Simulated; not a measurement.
# Run report: MgSb2Si, Wannier-function calculation

System: MgSb2Si (P-4m2, 4 atoms in the cell).
Method: maximally localised Wannier functions of HSE06 bands, plane waves, PAW, no spin polarisation (unnamed code).

The structure was built on a prototype by a generator; it need not be a known phase. The geometry comes from this level: r2SCAN. It belongs to a series of runs on one base structure; here: all s p, disentangled. Figures and captions count atoms from 1; the log counts them from 0 in places.

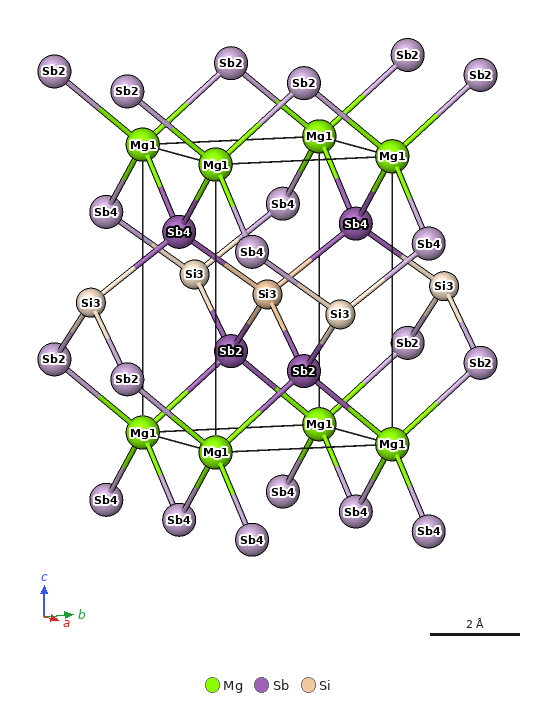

*The input geometry (ball-and-stick view of the cell of the calculation, seen slightly off an axis; neighbours outside the cell are drawn fainter; atoms are numbered from 1 in the order of the input). An atom can appear more than once, as a periodic image.*

Results in brief

```json
{"quantity": "outcome", "value": "converged"}
{"quantity": "space group (tolerance 0.01 Å)", "value": "P-4m2 (115)"}
{"quantity": "electrons treated", "value": "44"}
{"quantity": "free energy", "value": "−15537.8864 eV"}
{"quantity": "total spread of the Wannier functions", "value": "34.923 Å²"}
{"quantity": "Fermi energy", "value": "6.131 eV"}
{"quantity": "band gap", "value": "0.15 eV"}
{"quantity": "hardware", "value": "4 threads of Arm Neoverse V1, 24 GiB of memory available, shared host"}
{"quantity": "wall time", "value": "5.5 min (CPU time 20 min)"}
{"quantity": "peak memory", "value": "2.3 GiB"}
```

The input
```yaml
crystal:
  lattice:
    - [4.3033135133, 0.0, 0.0]
    - [0.0, 4.3033135133, 0.0]
    - [0.0, 0.0, 6.5261739276]
  atoms:
    - { symbol: Mg, position: [0.0, 0.0, 0.0] }
    - { symbol: Sb, position: [0.0, 0.5, 0.2684030413] }
    - { symbol: Si, position: [0.5, 0.5, 0.5] }
    - { symbol: Sb, position: [0.5, 0.0, 0.7315969587] }
kpoints:
  mp_grid: { grid: [4, 4, 4] }
  band_path:
    path:
      - [0.0, 0.0, 0.0]
      - [0.0, 0.5, 0.0]
      - [0.5, 0.5, 0.0]
      - [0.0, 0.0, 0.5]
      - [0.0, 0.5, 0.5]
      - [0.5, 0.5, 0.5]
      - [0.0, 0.05, 0.0]
      - [0.0, 0.45, 0.5]
    npoints: 1
hamiltonian:
  xc: hse06
scf:
  occupations: { method: fermi_dirac, width: 0.02 }
  n_extra_bands: 16
output:
  forces: false
  stress: false
  eigenvalues: true
  wannier:
    kmesh: [4, 4, 4]
    projections:
      - { species: Sb, l: s, shell: 5 }
      - { species: Sb, l: p, shell: 5 }
      - { species: Si, l: s, shell: 3 }
      - { species: Si, l: p, shell: 3 }
      - { species: Mg, l: s, shell: 3 }
      - { species: Mg, l: p, shell: 3 }
    minimise: true
    write_hr: true
    conv_tol: 1.0e-08
    max_iter: 3000
    disentanglement: { window: [-19.95, 22.2], frozen_window: [-1.95, 7.7] }
```

File wannier.win
```
! dft wannier90 interface
! projections by site (counted from 0) and shell: 1 5S, 3 5S, 1 5P, 3 5P, 2 3S, 2 3P, 0 3S, 0 3P
! states of the run's bands (counted from 1): 1-47
num_bands = 47
num_wann  = 16
num_iter  = 2000
conv_tol = 1e-8
conv_window = 5
dis_win_min = -19.95
dis_win_max = 22.2
dis_froz_min = -1.95
dis_froz_max = 7.7
dis_num_iter = 10000
guiding_centres = true
write_hr = true

begin unit_cell_cart
Ang
             4.3033135133                      0.0                      0.0
                      0.0             4.3033135133                      0.0
                      0.0                      0.0             6.5261739276
end unit_cell_cart

begin atoms_frac
Mg                       0.0                      0.0                      0.0
Sb                       0.0                      0.5             0.2684030413
Si                       0.5                      0.5                      0.5
Sb                       0.5                      0.0             0.7315969587
end atoms_frac

mp_grid = 4 4 4
```

Run as:
```bash
dft run input.yaml --threads 4 --pin off --max-ram 3686MiB --backend cpu --events-out ev --progress --plain --runs-dir out
```

Log
```
Mg: the file doesn't list 3p, so it is added from the neutral free atom; the dataset's partial waves leave at most 1.8e-2 of an orbital's norm unspanned inside its sphere
scf.n_extra_bands = 16 over 22 filled bands (N_el = 44.0): the run solves 38 bands
Engine: dft, aarch64-unknown-linux-gnu
Pseudopotentials: kind: paw
Pseudopotential: Mg, paw, valence charge 10, recommended cutoff 420 eV (normal), Mg.paw
Pseudopotential: Sb, paw, valence charge 15, recommended cutoff 420 eV (normal), Sb.paw
Pseudopotential: Si, paw, valence charge 4, recommended cutoff 420 eV (normal), Si.paw
Functional definition: HSE06
  parameter a = 0.25
  parameter omega = 0.11/bohr
  exchange = pbe_x - a*pbe_x_sr(omega) + a*exact_x_sr(omega)
  correlation = pbe_c
Crystal: 4 atoms, lattice volume = 120.855 Å³
Basis set: ecut = 420 eV, 2309 PW (Γ)
Bands: 38, of which v1, the nominal top of the filled ones, is band 22 counted from 1 (21 counted from 0)
Symmetry: 8 space group operations
Space group: P-4m2 (ITA 115), of the structure as read, at distance tolerance 4.9e-5 Å
k-points: 18 of 64 (time reversal used)
Non-local potential: Mg, projectors of the file, l = 0: 3, l = 1: 2, l = 2: 1
Non-local potential: Sb, projectors of the file, l = 0: 2, l = 1: 2, l = 2: 2, l = 3: 2
Non-local potential: Si, projectors of the file, l = 0: 2, l = 1: 2, l = 2: 2
PAW form: soft (Blöchl's): semilocal exchange-correlation on the pseudo side does not see the compensation charge
PAW frozen core: Mg, regenerated for the run's functional, and the local potential with it (the file was generated under x = pbe(κ = 0.804, μ = 0.2195149727645171), c = pbe(β = 0.06672455060314922))
PAW frozen core: Sb, regenerated for the run's functional, and the local potential with it (the file was generated under x = pbe(κ = 0.804, μ = 0.2195149727645171), c = pbe(β = 0.06672455060314922))
PAW frozen core: Si, regenerated for the run's functional, and the local potential with it (the file was generated under x = pbe(κ = 0.804, μ = 0.2195149727645171), c = pbe(β = 0.06672455060314922))
PAW one-centre angular grid: Mg, 110 points (default); XC on 96 Gauss nodes
PAW one-centre angular grid: Sb, 590 points (default); XC on 64 Gauss nodes
PAW one-centre angular grid: Si, 110 points (default); XC on 64 Gauss nodes
Initial density: superposition of atomic densities (neutral atoms: chi_scale 0, normalization atom), corrected by the library's trained network
Initial wavefunctions: pseudopotential atomic-orbital guess
Functional: x = pbe(κ = 0.804, μ = 0.2195149727645171), c = pbe(β = 0.06672455060314922), warm-up for x = pbe(κ = 0.804, μ = 0.2195149727645171) + 0.25 (exact − pbe) at short range (hse, ω = 0.20786987370883472 Å⁻¹), c = pbe(β = 0.06672455060314922); HSE06 as pw.x's `hse` composes it (authors' and Libxc's form: `xc: wpbeh`)
SCF iter   1: F=—  HF=-15528.418635 eV  |F-HF|=—  |Δ(HF+E_count)|=         —  Δρ=1.69e-3  dr2=6.60e-3  ethr=1.77e-3  ⟨swp⟩=12.7  Hψ=3730  notcnv=0
preconditioner: auto → Kerker (q_TF=auto, 2.305 Å⁻¹)  [metal: Δε(μ)=0.033 eV  Ē_g=11.195 eV  σ=0.020 eV  W_gap=0.38  n_scr=28 (ndim 8)  ℏωp=13.5 eV  f_vac=0.036  D(μ)=2.07/eV (n_scr^D=14)]
SCF iter   2: F=—  HF=-15528.418647 eV  |F-HF|=—  |Δ(HF+E_count)|=   1.20e-5  Δρ=1.10e-3  dr2=3.01e-3  ethr=1.50e-5  ⟨swp⟩=4.8  Hψ=1664  notcnv=0  defer=11
iter 3 solved again at ethr=3.60e-7 eV; its pass at ethr=6.84e-6 eV (dr2=1.58e-4 eV) is discarded
SCF iter   3: F=—  HF=-15528.418409 eV  |F-HF|=—  |Δ(HF+E_count)|=   2.38e-4  Δρ=1.94e-4  dr2=1.55e-4  ethr=3.60e-7  ⟨swp⟩=2.2  Hψ=2587  notcnv=0
SCF iter   4: F=—  HF=-15528.418397 eV  |F-HF|=—  |Δ(HF+E_count)|=   1.22e-5  Δρ=1.02e-4  dr2=3.93e-5  ethr=3.52e-7  ⟨swp⟩=2.2  Hψ=1086  notcnv=0
SCF iter   5: F=—  HF=-15528.418403 eV  |F-HF|=—  |Δ(HF+E_count)|=   5.86e-6  Δρ=4.98e-5  dr2=6.36e-6  ethr=8.94e-8  ⟨swp⟩=3.0  Hψ=1165  notcnv=0
SCF iter   6: F=—  HF=-15528.418406 eV  |F-HF|=—  |Δ(HF+E_count)|=   3.19e-6  Δρ=2.35e-5  dr2=1.10e-6  ethr=1.45e-8  ⟨swp⟩=3.0  Hψ=1396  notcnv=0
SCF iter   7: F=—  HF=-15528.418406 eV  |F-HF|=—  |Δ(HF+E_count)|=   4.16e-7  Δρ=8.22e-6  dr2=1.45e-7  ethr=2.50e-9  ⟨swp⟩=3.0  Hψ=1222  notcnv=0
SCF iter   8: F=—  HF=-15528.418406 eV  |F-HF|=—  |Δ(HF+E_count)|=   1.41e-7  Δρ=3.32e-6  dr2=1.54e-8  ethr=3.30e-10  ⟨swp⟩=3.9  Hψ=1303  notcnv=0
SCF iter   9: F=—  HF=-15528.418406 eV  |F-HF|=—  |Δ(HF+E_count)|=   7.83e-9  Δρ=1.18e-6  dr2=1.90e-9  ethr=3.50e-11  ⟨swp⟩=3.3  Hψ=1457  notcnv=0
SCF iter  10: F=-15528.418406 eV  HF=-15528.418406 eV  |F-HF|=5.55e-10  |Δ(HF+E_count)|=   1.25e-9  Δρ=4.49e-7  dr2=3.50e-10  ethr=4.31e-12  ⟨swp⟩=3.0  Hψ=1260  notcnv=0
SCF 1 converged in 10 iterations: F = -15528.418406 eV  dr2 = 3.50e-10
  greatest PAW one-centre occupation: 1.000 electrons in one spin orbital (limit 2), on the Mg atom at site 0 (counted from 0), in its partial waves of l = 0
Initial density: handed on by an earlier stage of this run
Initial wavefunctions: those handed on with the density
Functional: x = pbe(κ = 0.804, μ = 0.2195149727645171) + 0.25 (exact − pbe) at short range (hse, ω = 0.20786987370883472 Å⁻¹), c = pbe(β = 0.06672455060314922); HSE06 as pw.x's `hse` composes it (authors' and Libxc's form: `xc: wpbeh`)
Exchange kernel: α = 0.2500, screened, ω = 0.2079 Å⁻¹, Wigner–Seitz truncation, v(0) = 1042.3941 eV·Å³, q-mesh 4×4×4, nearest image of the exchange supercell L = 17.21 Å, pair-density grid 20×20×30, without the augmentation charges, whose exchange is taken in its separable form by FFT convolution over the k-point mesh (sized by the pseudopotential files, 30×30×45 at the most), smooth part of the exact exchange by density-matrix convolution
Frozen-core exchange: fock
iter 1 solved again at ethr=7.03e-5 eV; its pass at ethr=1.00e-1 eV (dr2=3.09e-2 eV) is discarded
SCF iter   1: F=—  HF=-15537.881828 eV  |F-HF|=—  |Δ(HF+E_count)|=         —  Δρ=4.69e-3  dr2=3.32e-2  ethr=7.03e-5  ⟨swp⟩=5.0  Hψ=3493  notcnv=0
preconditioner: auto → none  [insulator: Δε(μ)=0.071 eV  Ē_g=12.474 eV  σ=0.020 eV  W_gap=0.69  n_scr=28 (ndim 8)  ℏωp=13.5 eV  f_vac=0.036  D(μ)=0.58/eV (n_scr^D=0)]
SCF iter   2: F=—  HF=-15537.886984 eV  |F-HF|=—  |Δ(HF+E_count)|=   5.16e-3  Δρ=2.05e-3  dr2=8.40e-3  ethr=6.77e-5  ⟨swp⟩=4.0  Hψ=1757  notcnv=0
SCF iter   3: F=—  HF=-15537.886533 eV  |F-HF|=—  |Δ(HF+E_count)|=   4.51e-4  Δρ=1.30e-3  dr2=2.56e-3  ethr=1.69e-5  ⟨swp⟩=3.7  Hψ=1665  notcnv=0
SCF iter   4: F=—  HF=-15537.886346 eV  |F-HF|=—  |Δ(HF+E_count)|=   1.87e-4  Δρ=3.66e-4  dr2=1.33e-4  ethr=5.17e-6  ⟨swp⟩=3.4  Hψ=1355  notcnv=0  defer=5
SCF iter   5: F=-15537.886389 eV  HF=-15537.886390 eV  |F-HF|=9.49e-7  |Δ(HF+E_count)|=   4.41e-5  Δρ=7.19e-5  dr2=4.76e-6  ethr=2.45e-7  ⟨swp⟩=3.4  Hψ=1267  notcnv=0  defer=3
SCF 2 stopped early in 5 iterations: F = -15537.886389 eV  dr2 = 4.76e-6
hybrid outer 1: dexx = +1.685e-2 eV, tail = 7.74e-5 eV
Exchange kernel: α = 0.2500, screened, ω = 0.2079 Å⁻¹, Wigner–Seitz truncation, v(0) = 1042.3941 eV·Å³, q-mesh 4×4×4, nearest image of the exchange supercell L = 17.21 Å, pair-density grid 20×20×30, without the augmentation charges, whose exchange is taken in its separable form by FFT convolution over the k-point mesh (sized by the pseudopotential files, 30×30×45 at the most), smooth part of the exact exchange by density-matrix convolution
Frozen-core exchange: fock
SCF iter   1: F=—  HF=-15537.886375 eV  |F-HF|=—  |Δ(HF+E_count)|=         —  Δρ=3.84e-5  dr2=1.81e-6  ethr=8.80e-7  ⟨swp⟩=5.7  Hψ=1708  notcnv=0
preconditioner: auto → none  [insulator: Δε(μ)=0.149 eV  Ē_g=12.487 eV  σ=0.020 eV  W_gap=0.95  n_scr=28 (ndim 8)  ℏωp=13.5 eV  f_vac=0.044  D(μ)=0.11/eV (n_scr^D=0)]
SCF iter   2: F=—  HF=-15537.886375 eV  |F-HF|=—  |Δ(HF+E_count)|=   4.61e-7  Δρ=1.78e-5  dr2=3.82e-7  ethr=3.88e-9  ⟨swp⟩=4.2  Hψ=1511  notcnv=0  defer=2
SCF iter   3: F=—  HF=-15537.886375 eV  |F-HF|=—  |Δ(HF+E_count)|=   1.13e-8  Δρ=5.61e-6  dr2=1.54e-7  ethr=8.53e-10  ⟨swp⟩=3.8  Hψ=1359  notcnv=0  defer=6
iter 4 solved again at ethr=1.81e-11 eV; its pass at ethr=3.38e-10 eV (dr2=7.97e-9 eV) is discarded
SCF iter   4: F=-15537.886375 eV  HF=-15537.886375 eV  |F-HF|=5.17e-9  |Δ(HF+E_count)|=   4.69e-8  Δρ=2.37e-6  dr2=8.88e-9  ethr=1.81e-11  ⟨swp⟩=4.3  Hψ=2877  notcnv=0  defer=16
SCF 3 converged in 4 iterations: F = -15537.886375 eV  dr2 = 8.88e-9
```

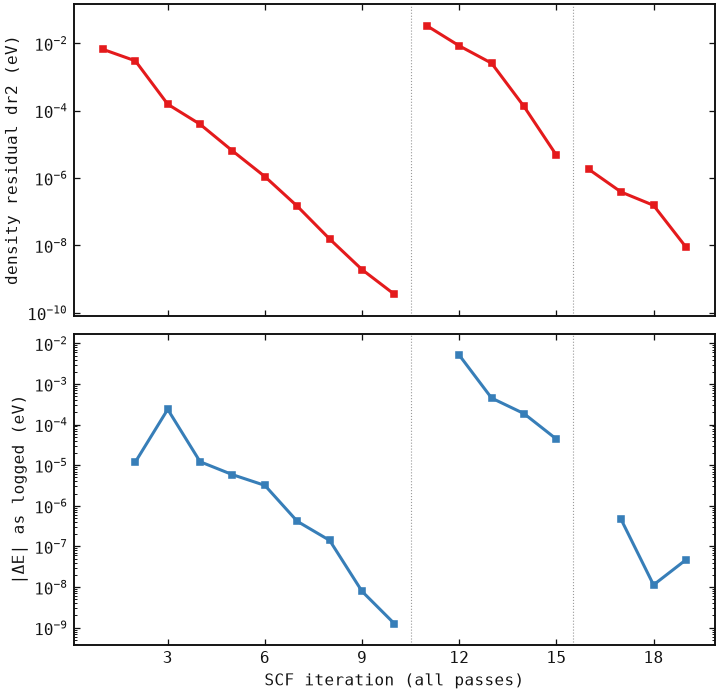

*Convergence of the self-consistent field: density residual dr2 and size of the energy change against the SCF iteration. The run starts with a semilocal functional; after that each stretch between dotted lines is one SCF of the hybrid functional between two exact rebuilds of the exchange operator by the outer loop. Early passes are stopped at a loose threshold.*

The passes take 10, 5 and 4 iterations.

```
hybrid outer 2: dexx = +6.378e-7 eV, tail = 3.40e-8 eV, Δε = 2.86e-3 eV (about 1.19e-4 eV left of the loop's levels)
NSCF: frozen V_eff on 8 k-points
NSCF: frozen V_eff on 21 k-points
the Wannier pass solved 21 of the 64 points of its mesh, and has the states at the others by symmetry: states obtained by the crystal's operations at points that were solved too leave a residual of 3.04e-13 eV (read by the count's bands and the next), within 8.33e-6 eV
NSCF: frozen V_eff on 21 k-points
the Wannier pass solved 21 of the 64 points of its mesh, and has the states at the others by symmetry: states obtained by the crystal's operations at points that were solved too leave a residual of 2.26e-13 eV (read by the count's bands and the next), within 8.33e-6 eV
hybrid SCF converged: 2 outer / 9 inner (+10 warm-up), last move |dexx| = 6.38e-7 eV, tail = 3.40e-8 eV
Stability not checked: this state was not tested for a lower state beside it, because the functional holds exact exchange (a hybrid, or Hartree-Fock), whose exchange loop this test does not read (fock_operator; see scf.lower_state_search)
Free energy (F): -15537.886375 eV
Frozen-core exchange: fock
Harris-Foulkes:  -15537.886375 eV  (|F-HF|=5.17e-9)
Internal energy: -15537.886147 eV  (E = F + TS)
E sigma→0 (E₀):  -15537.886261 eV
Entropy (-TS):   -0.000228 eV (-0.057 meV/atom)
Fermi energy:    6.130640 eV
--- Per-component energies (eV) ---
  E_band       = -870.046729
  E_kinetic    = 529.308727
  E_local      = -5579.755031  (includes V_loc(G=0)·N_el)
  E_nonlocal   = 845.392186
  E_hartree    = 2368.443418
  E_xc         = -290.018270
  E_vxc        = -222.420378  (∫ρ·V_xc dr)
  E_exx        = -137.947448  (= α·E_x^exact, valence–valence)
  E_paw        = -9901.350347  (= ΣΔE_a)
  E_vpaw       = -903.566205  (= ΣTr[D̂ρ^β])
  E_aug_tail   = 0.000003  (compensation charges beyond the density's cutoff)
  E_ewald      = -3371.916009
  E_core_change = -0.043377  (= ΣΔE_core)
  E_smearing   = -0.000228  (= −TS)
  E_closure    = 0.000000  (closes the sum)
  Σ components = -15537.886375   (vs F -15537.886375, Δ=0.00e0)
--- Band table (eV; the first three rows and the last of 18) ---
  k-point 0: bands = ["-74.9347", "-39.8361", "-39.8361", "-39.7964", "-24.8165", "-24.8165", "-24.8073", "-24.8071", "-24.6848", "-24.6827", "-24.6705", "-24.6705", "-24.6418", "-24.6399", "-6.5052", "-3.9428", "-0.6512", "2.9942", "2.9942", "5.3788", "6.0476", "6.0476", "6.1973", "7.1000", "9.5365", "9.5365", "9.5369", "10.0111", "13.0150", "13.7290", "14.6263", "15.1123", "15.1945", "15.1945", "16.8626", "16.8626", "17.2291", "17.6020"]
  k-point 1: bands = ["-74.9347", "-39.8361", "-39.8361", "-39.7964", "-24.8165", "-24.8165", "-24.8075", "-24.8070", "-24.6847", "-24.6829", "-24.6706", "-24.6706", "-24.6417", "-24.6401", "-6.4118", "-4.2810", "-0.0039", "3.0742", "3.0742", "4.0598", "5.7201", "5.7201", "6.8694", "7.2764", "9.7359", "10.1766", "10.1766", "10.4066", "12.2560", "13.7647", "14.2322", "14.2322", "14.7329", "15.2792", "16.8816", "16.8816", "16.9251", "17.0738"]
  k-point 2: bands = ["-74.9347", "-39.8361", "-39.8361", "-39.7964", "-24.8165", "-24.8165", "-24.8075", "-24.8069", "-24.6845", "-24.6831", "-24.6706", "-24.6706", "-24.6414", "-24.6403", "-6.2980", "-4.5916", "0.8474", "2.9467", "3.1661", "3.1661", "5.4269", "5.4269", "7.1929", "7.3311", "9.8756", "10.6689", "10.9953", "10.9953", "12.6083", "12.9909", "13.2250", "13.2250", "14.8685", "15.4526", "16.2221", "16.6008", "17.4983", "17.4983"]
  k-point 17: bands = ["-74.9347", "-39.8366", "-39.8366", "-39.7965", "-24.8221", "-24.8149", "-24.8013", "-24.8013", "-24.6861", "-24.6861", "-24.6726", "-24.6710", "-24.6353", "-24.6353", "-3.7617", "-3.7617", "-3.0311", "1.7424", "2.6326", "2.7905", "2.7905", "3.0644", "9.2222", "9.9136", "9.9136", "10.0249", "10.5892", "10.5892", "11.7590", "11.8559", "15.1550", "16.2109", "16.2109", "16.8532", "17.9543", "18.9139", "19.8372", "20.2644"]
Wannier search: line search 1 of at most 3000: gauge-dependent spread (as the search counts it) 13.9184923 Å², largest recent change 1.1e1 Å² and fall left 9.6e-2 Å² against conv_tol 1.0e-8 Å², 0 stops escaped
```

File wannier.spreads.toml
```
omega_i_ang2 = 28.258983972493127
omega_d_ang2 = 0.030418720761677995
omega_od_ang2 = 6.63325791064318
omega_total_ang2 = 34.92266060389798
least_projectability = -4.70055339735958e-16
b_vectors_match_mmn = true
n_iter = 44
converged = true
rejected_fitted_steps = 2
dis_converged = true
dis_n_iter = 92
dis_n_moved = 1
dis_level_miss = 0.012678291989550842

[[wannier]]
r = [2.1514013068779687, 1.539367349607635, 2.846484427913722]
spread = 1.4984789679655286

[[wannier]]
r = [2.1514016370768543, 2.763946622754106, 2.846485135003029]
spread = 1.4984790073211656

[[wannier]]
r = [1.538961829298004, 2.15165672095971, 3.679611367933756]
spread = 1.4985161975004821

[[wannier]]
r = [2.76367181651859, 2.1516563821166375, 3.6796990713510422]
spread = 1.50016735466885

[[wannier]]
r = [-0.17871232458128877, 1.3205410986332713, 1.2495945100071546]
spread = 2.016770666232015

[[wannier]]
r = [-0.17871392689405172, 2.982772567233576, 1.2495942741551207]
spread = 2.0167709281526545

[[wannier]]
r = [2.1562831894672443, 0.47324875609879147, 4.414253396806125]
spread = 2.022939805312568

[[wannier]]
r = [2.1562836547212236, -0.4732506567655222, 4.414259777076814]
spread = 2.0229433093599987

[[wannier]]
r = [-0.39514610874283224, 2.151656555207163, 2.2168828476854094]
spread = 2.048942405558215

[[wannier]]
r = [0.5003477355226955, 2.151657218208931, 1.9932182576734696]
spread = 2.081304512519969

[[wannier]]
r = [2.8469958340360844, 0.0000013845331158265426, 5.4267330692680495]
spread = 2.1211549239929113

[[wannier]]
r = [1.4121660122581967, 0.0000006151512614135253, 5.338128915724047]
spread = 2.184064797251086

[[wannier]]
r = [-2.1545664128157775, -2.151656750888547, 0.006349802622977525]
spread = 2.647064338642018

[[wannier]]
r = [0.5739698432468888, -0.000000278972697343053, 0.9127001326324969]
spread = 3.2213361431065985

[[wannier]]
r = [-0.11723023600803992, -0.8643670408204608, -0.5630942302463053]
spread = 3.271862256900352

[[wannier]]
r = [-0.11723052310129692, 0.8643665618252863, -0.5630929477680438]
spread = 3.2718649894134773

[[curvature_check]]
after_line_search = 17
omega_tilde_before_ang2 = 11.248039770136009
krylov_steps = 70
lowest_ritz_value_ang2 = -1.5758171109130235
residual_ang2 = 2.6593089939240477e-18
settled = true
first_negative_step = 3
curvature_along_ang2 = -1.7168712895294629
angle_rad = 1.5707963267948966
omega_tilde_after_ang2 = 9.73566886714827
outcome = "escaped"

[[curvature_check]]
after_line_search = 44
omega_tilde_before_ang2 = 6.663676631404858
krylov_steps = 34
lowest_ritz_value_ang2 = 0.2021584552260344
residual_ang2 = 1.6973333674739717e-9
settled = true
outcome = "no-negative-curvature"
```
